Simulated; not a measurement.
# SiC/TaN: a contact from a semiconductor to a metal, part 4 of 6

Is SiC/TaN a contact for electrons or for holes? The semiconductor is SiC zinc blende(111), undoped, with its far face capped by hydrogen, and the metal is TaN rock salt(111), in direct contact. After relaxation the nearest pair at the metal is Ta–Si at 3.00 Å, at a slant. The common net has a side of 3.097 Å, which strains the semiconductor by +0.0 % and the metal by -0.9 %, against typed lattice constants near PBE's. The first steps treat the bulk crystals alone.

PBE DFT, plane waves, PAW files (the session's first sound run).

So far. Step 4 (Relaxation): The largest force component on a free atom ends at 0.020 eV/Å. At one or more of this run's solves the program warned of density in the dipole ramp over its bound, where dipole, forces and levels can be off.

## (5) T(E) from the semiconductor into the metal, atomic planes in the barrier 6, gap between the electrodes 10.06 Å

This step: PBE DFT, plane waves, PAW files; ballistic transmission by layer matching between semi-infinite leads.

System of this step: SiC/TaN. The cell holds 46 atoms: 13 C, 13 Si, 10 Ta, 9 N and 1 H. Its edges and angles: a = 3.097 Å, b = 3.097 Å, c = 85.614 Å, α = 90.0°, β = 90.0°, γ = 120.0°. Regions: left electrode, 20 atoms (10 C and 10 Si); barrier, 6 atoms (3 C and 3 Si); right electrode, 19 atoms (10 Ta and 9 N). Vacuum lies along c.

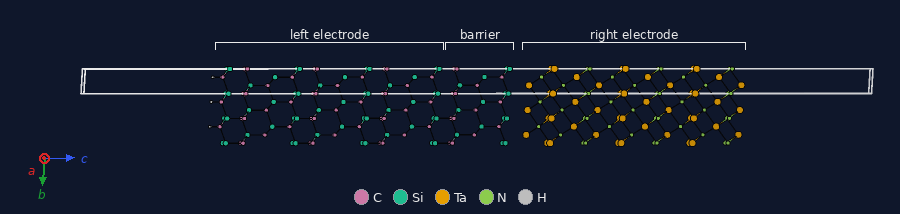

The cell of this step (carbon pink, silicon teal, tantalum orange, nitrogen green, hydrogen light grey). Bonds to atoms that aren't drawn are left out. 1×3×1 cells are drawn. Some periodic images of atoms are drawn too.

The semiconductor is one lead and the metal the other. The lead's open channels mark its band edges against the Fermi level.

Input file input.yaml:

```yaml
crystal:
  lattice:
    - [3.097, 0.0, 0.0]
    - [-1.5485, 2.6820806755, 0.0]
    - [0.0, 0.0, 85.614100251]
  atoms:
    - { symbol: C, position: [0.66666667, 0.33333333, 0.1763728166] }
    - { symbol: Si, position: [0.0, 0.0, 0.1837560552] }
    - { symbol: C, position: [0.0, 0.0, 0.2059085172] }
    - { symbol: Si, position: [0.33333333, 0.66666667, 0.2132917558] }
    - { symbol: C, position: [0.33333333, 0.66666667, 0.2354442177] }
    - { symbol: Si, position: [0.66666667, 0.33333333, 0.2428274564] }
    - { symbol: C, position: [0.66666667, 0.33333333, 0.2649799183] }
    - { symbol: Si, position: [0.0, 0.0, 0.272363157] }
    - { symbol: C, position: [0.0, 0.0, 0.2945156189] }
    - { symbol: Si, position: [0.33333333, 0.66666667, 0.3018988576] }
    - { symbol: C, position: [0.33333333, 0.66666667, 0.3240513195] }
    - { symbol: Si, position: [0.66666667, 0.33333333, 0.3314345582] }
    - { symbol: C, position: [0.66666667, 0.33333333, 0.3535870201] }
    - { symbol: Si, position: [0.0, 0.0, 0.3609702587] }
    - { symbol: C, position: [0.0, 0.0, 0.3831227207] }
    - { symbol: Si, position: [0.33333333, 0.66666667, 0.3905059593] }
    - { symbol: C, position: [0.33333333, 0.66666667, 0.4126584213] }
    - { symbol: Si, position: [0.66666667, 0.33333333, 0.4200416599] }
    - { symbol: C, position: [0.66666667, 0.33333333, 0.4421899118] }
    - { symbol: Si, position: [0.0, 0.0, 0.4495720962] }
    - { symbol: C, position: [0.0, 0.0, 0.4717269544] }
    - { symbol: Si, position: [0.33333333, 0.66666667, 0.4791065947] }
    - { symbol: C, position: [0.33333333, 0.66666667, 0.5012731098] }
    - { symbol: Si, position: [0.66666667, 0.33333333, 0.5086162902] }
    - { symbol: C, position: [0.66666667, 0.33333333, 0.5308355589] }
    - { symbol: Si, position: [0.0, 0.0, 0.5389282906] }
    - { symbol: Ta, position: [0.33333333, 0.66666667, 0.5670688547] }
    - { symbol: "N", position: [0.66666667, 0.33333333, 0.5810925538] }
    - { symbol: Ta, position: [0.0, 0.0, 0.5955984231] }
    - { symbol: "N", position: [0.33333333, 0.66666667, 0.6106532426] }
    - { symbol: Ta, position: [0.66666667, 0.33333333, 0.625708062] }
    - { symbol: "N", position: [0.0, 0.0, 0.6407628815] }
    - { symbol: Ta, position: [0.33333333, 0.66666667, 0.6558177009] }
    - { symbol: "N", position: [0.66666667, 0.33333333, 0.6708725204] }
    - { symbol: Ta, position: [0.0, 0.0, 0.6859273398] }
    - { symbol: "N", position: [0.33333333, 0.66666667, 0.7009821593] }
    - { symbol: Ta, position: [0.66666667, 0.33333333, 0.7160369787] }
    - { symbol: "N", position: [0.0, 0.0, 0.7310917982] }
    - { symbol: Ta, position: [0.33333333, 0.66666667, 0.7461466176] }
    - { symbol: "N", position: [0.66666667, 0.33333333, 0.7612014371] }
    - { symbol: Ta, position: [0.0, 0.0, 0.7762562565] }
    - { symbol: "N", position: [0.33333333, 0.66666667, 0.791311076] }
    - { symbol: Ta, position: [0.66666667, 0.33333333, 0.8063658954] }
    - { symbol: "N", position: [0.0, 0.0, 0.8214207148] }
    - { symbol: Ta, position: [0.33333333, 0.66666667, 0.8364755343] }
    - { symbol: H, position: [0.66666667, 0.33333333, 0.1635244657] }
kpoints:
  mp_grid: { grid: [12, 12, 1] }
scf:
  occupations: { method: fermi_dirac, width: 0.1 }
  max_iter: 150
hamiltonian:
  xc: pbe
efield:
  axis: 3
  dipole_correction: true
output:
  transmission:
    kmesh: [18, 18]
    e_range: [-2.5, 2.5]
    de: 0.05
    leads: [[8, 10], [35, 37]]
  dos: { projected: true, e_range: [-6, 5], de: 0.05 }
  write_potential: true
  write_density: true
  volumetric_format: npy
  elf: true
```

Started as:

```bash
$ dft run input.yaml --threads 4 --pin off --max-ram 12288MiB --backend cpu --events-out ev --progress --plain --runs-dir out
```

Numbers of over 12 decimals in the logs are rounded to 6 here.

Log:

```text
[...]
Crystal: 46 atoms, lattice volume = 711.145 Å³
Basis set: ecut = 420 eV, 13823 PW (Γ)
Bands: 186, of which v1, the nominal top of the filled ones, is band 140 counted from 1 (139 counted from 0)
Symmetry: 6 space group operations
[...]
k-points: 19 of 144 (time reversal used)
[...]
SCF iter   1: F=—  HF=-114340.891366 eV  |F-HF|=—  |Δ(HF+E_count)|=         —  Δρ=8.03e-3  dr2=6.38e1  ethr=1.77e-3  p=-0.155 e·Å  D=-3.96e-2 V/Å  ΔV_dip=3.39 eV  dr2_dipole=1.86e1  V_vac-E_F(+/−)=5.79/2.40 eV  ⟨swp⟩=9.3  Hψ=19549  notcnv=0  defer=133
[...]
SCF iter  20: F=-114340.583032 eV  HF=-114340.583032 eV  |F-HF|=4.10e-8  |Δ(HF+E_count)|=   5.21e-8  Δρ=2.21e-6  dr2=7.05e-8  ethr=3.57e-11  p=-0.064 e·Å  D=-1.64e-2 V/Å  ΔV_dip=1.40 eV  dr2_dipole=1.66e-9  V_vac-E_F(+/−)=4.99/3.59 eV  ⟨swp⟩=22.9  Hψ=16064  notcnv=0
the search or the solves at the SCF's close may have found levels that the self-consistency loop had missed (the run counts none). By its estimate they hold under 1e-12 electrons; where the run keeps them, the occupations were computed again with them
SCF 1 converged in 20 iterations: F = -114340.583032 eV  dr2 = 7.05e-8
[...]
transmission: 205 of 2035 steps passed
transmission: 409 of 2035 steps passed
[...]
transmission: 2035 of 2035 steps passed
WARN: The output density's exchange-correlation potential varies sharply where the density is thin. Do not read a vacuum level from v_tot or v_xc, or from such a field of the output density. On a cell that repeats whose density bears no net charge and no dipole along the vacuum's axis use v_es (v_loc + v_h of the components); under efield.dipole_correction with no amplitude use v_es + v_field, which holds any externa [...]
SCF converged after 20 iterations
Free energy (F): -114340.583032 eV
[...]
Internal energy: -114340.262748 eV  (E = F + TS)
E sigma→0 (E₀):  -114340.422890 eV
Entropy (-TS):   -0.320283 eV (-6.963 meV/atom)
Fermi energy:    8.798201 eV
Dipole field:    D = -0.016341 V/Å  (p = -0.064219 e·Å, saw-weighted, corrected)
Work function:   Φ+ = 4.9871 eV   Φ− = 3.5882 eV
[...]
--- Band table (eV; the first three rows and the last of 19) ---
  k-point 0: bands = [... 136 lower, 8.0969, 8.0969, 8.1114, 8.1661, 8.1661, 8.2310, 8.2310, 8.4145, ... 42 higher]
  k-point 1: bands = [... 136 lower, 7.9763, 8.0315, 8.0942, 8.1069, 8.1253, 8.1481, 8.1627, 8.3547, ... 42 higher]
  k-point 2: bands = [... 136 lower, 7.9142, 7.9652, 8.0221, 8.1751, 8.2541, 8.3936, 8.6011, 8.6395, ... 42 higher]
  k-point 18: bands = [... 136 lower, 8.3931, 8.4910, 8.5808, 8.8123, 9.0977, 9.1881, 9.1907, 9.5244, ... 42 higher]
--- Transmission ---
  basis      : 73 plane waves across, 55 finite elements along
  points     : 37, standing for a mesh of 18 x 18
  energies   : 101 from -2.500000 to 2.500000 eV about the Fermi level, 0.050000 eV apart; the leads are filled to 0.000000 eV, and channels, transmission and decay are at 0.000000 eV
  crystal 0  : C1Si1, at the sites [8, 10], period 2.5287 Å, over 31.61 Å; its Hamiltonian steps by up to 3.6 meV
    offset         : up to 0.0000 Å between an atom of the period and one for which it stands
    channels       : 0.000000e0 a spin
    conductance    : none, the energies end too early or step too widely for 300 K: set another output.transmission.e_range or a lower de, or, where they end at an eighth of basis.ecutwfc, a higher one
    slowest decay  : 0.1720 /Å at (0.0000, 0.0000)
  crystal 1  : N1Ta1, at the sites [35, 37], period 2.5778 Å, over 21.91 Å; its Hamiltonian steps by up to 11.8 meV
[...]
channels       : 1.796296e0 a spin
[...]
slowest decay  : 0.0342 /Å at (0.3333, 0.3333)
  junction   : crystal 0 to crystal 1, 31.54 to 58.86 Å
    transmission   : 0.000000e0 a spin
[...]
```

Wall time 6.2 min (4 threads of Arm Neoverse V1, shared host); peak memory 4.4 GiB; 24 min of CPU time.

Numbers from this step:

```yaml
free_energy: -114340.5830 eV
fermi_energy: 8.798 eV
level_to_which_the_leads_are_filled: 0 eV from the Fermi level
transmission_at_the_fermi_level_a_spin_zone_mean: 0
channels_of_the_lower_lead: 0
channels_of_the_upper_lead: 1.796
potential_step_in_the_lower_lead: 3.6 meV
potential_step_in_the_upper_lead: 11.8 meV
work_function_upper_face: 4.987 eV
work_function_lower_face: 3.588 eV
dipole_moment: -0.06422 e·Å
dipole_field: -0.01634 V/Å
```

One spin. Table of transmission, zone mean by energy, zero at the Fermi level:

```csv
energy (eV),"transmission, zone mean"
-2.5000,0.225
-2.2500,0.312
-2.0000,0.470
-1.8500,0.494
-1.7500,0.435
-1.5000,0.370
-1.2500,0.283
-1.0000,0.191
-0.7500,0.0959
-0.5000,0
-0.2500,0
0.0000,0
0.2500,0
0.5000,0
0.7500,0
1.0000,9.1e-4
1.2500,0.00749
1.5000,0.0316
1.7500,0.0443
2.0000,0.0490
2.2500,0.113
2.5000,0.128
```

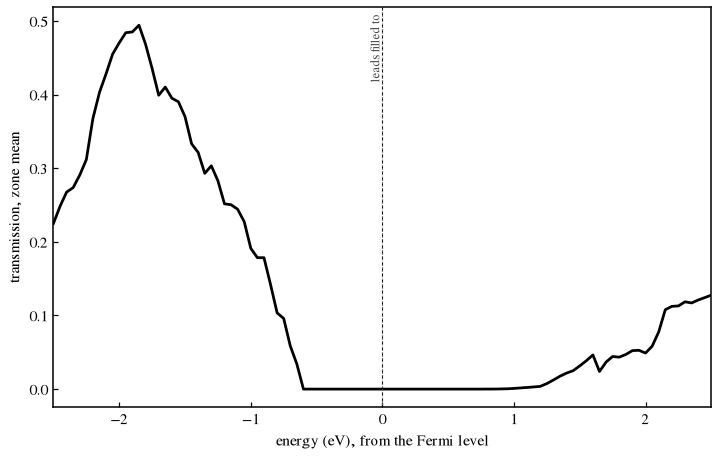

Transmission, zone mean against energy.

One spin. Table of open channels, zone mean by energy, zero at the Fermi level:

```csv
energy (eV),lower lead,upper lead
-2.5000,1.67,0.880
-2.2500,1.52,0.938
-2.0000,1.41,1.07
-1.7500,1.21,1.11
-1.5000,0.824,1.30
-1.2500,0.583,1.41
-1.0000,0.361,1.56
-0.7500,0.157,1.56
-0.5000,0,1.74
-0.2500,0,1.80
0.0000,0,1.80
0.2500,0,1.86
0.5000,0,1.88
0.7500,0,2.17
1.0000,0.0648,2.21
1.2500,0.120,2.56
1.5000,0.176,2.69
1.7500,0.213,2.83
2.0000,0.306,2.49
2.2500,0.343,2.46
2.5000,0.472,2.35
```

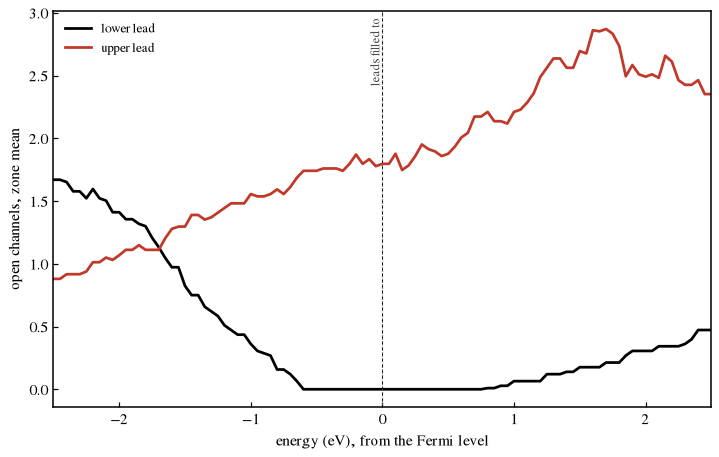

Open channels, zone mean, plotted against energy.

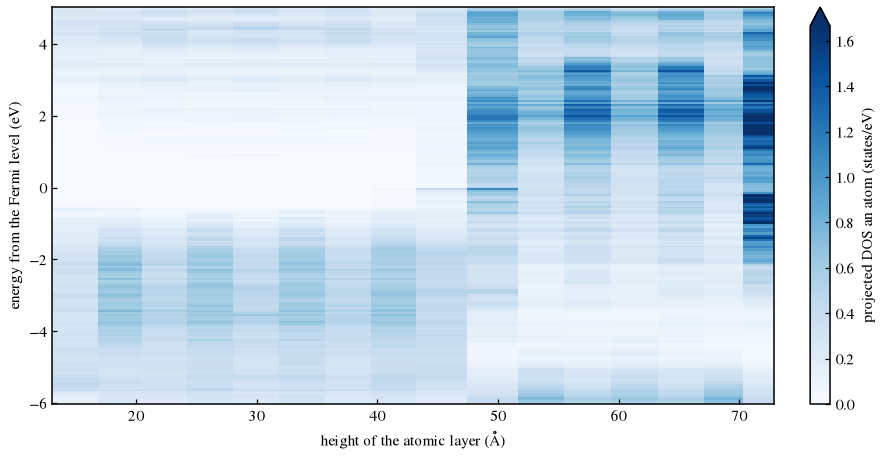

Projected DOS an atom over height of the atomic layer and energy from the Fermi level. Layers: H C Si C Si C Si C Si C Si C Si C Si C Si C Si C Si C Si C Si C Si Ta N Ta N Ta N Ta N Ta N Ta N Ta N Ta N Ta N Ta; projections on atoms miss part of the total, and the computed bands can run out at the top of the range; a column is the mean of 3 neighbouring layers, the last of those left over.

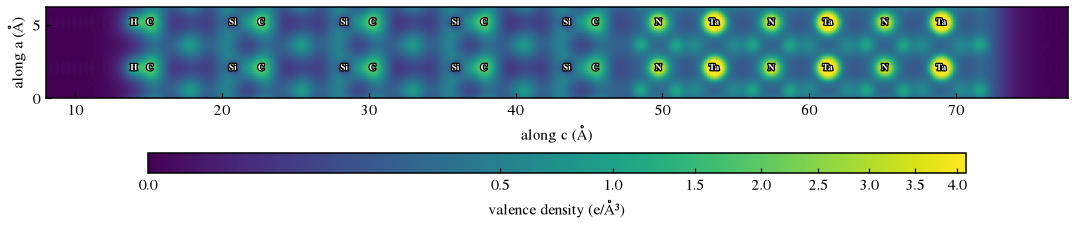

Valence density in the ca plane at fractional y = 0.333, with atoms of C and Si and N and Ta and H within 0.2 Å of it. It is the smooth field of the valence electrons, not physical close to the nuclei. The colour scale is stretched toward low values. The far vacuum is left out of the map.

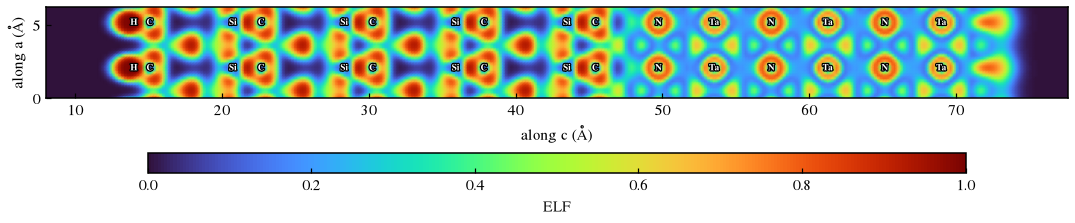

ELF in the ca plane at fractional y = 0.333, with atoms of C and Si and N and Ta and H within 0.2 Å of it. It is the smooth field of the valence electrons, not physical close to the nuclei. The far vacuum is left out of the map.

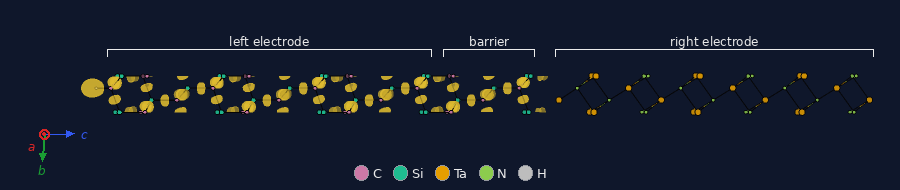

Surface of ELF = 0.85. Bonds to atoms that aren't drawn are left out. H lies hidden behind other atoms in this view.

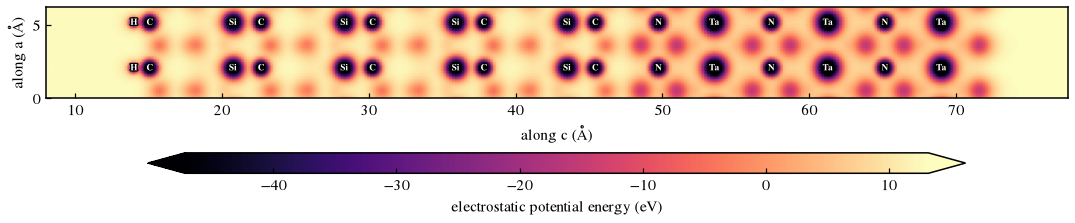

Electrostatic potential energy in the ca plane at fractional y = 0.333, with atoms of C and Si and N and Ta and H within 0.2 Å of it. With pseudopotentials it is smooth inside the atoms' cores, unlike the true potential. The far vacuum is left out of the map.

The semiconductor's channels close between -0.65 and +0.80 eV. In the worse lead the potential repeats within 12 meV, which the program lets pass.

(Continued in part 5 of 6.)

[Logs are printed without paths, hosts, clocks, repeated set-up lines and the standing remarks that a program may print on its own settings, such as how far it seeks lower states.]

[Hosts, paths, dates, database ids (printed as entryN), source tags and the programs' standing remarks are cut or masked in the printed files.]
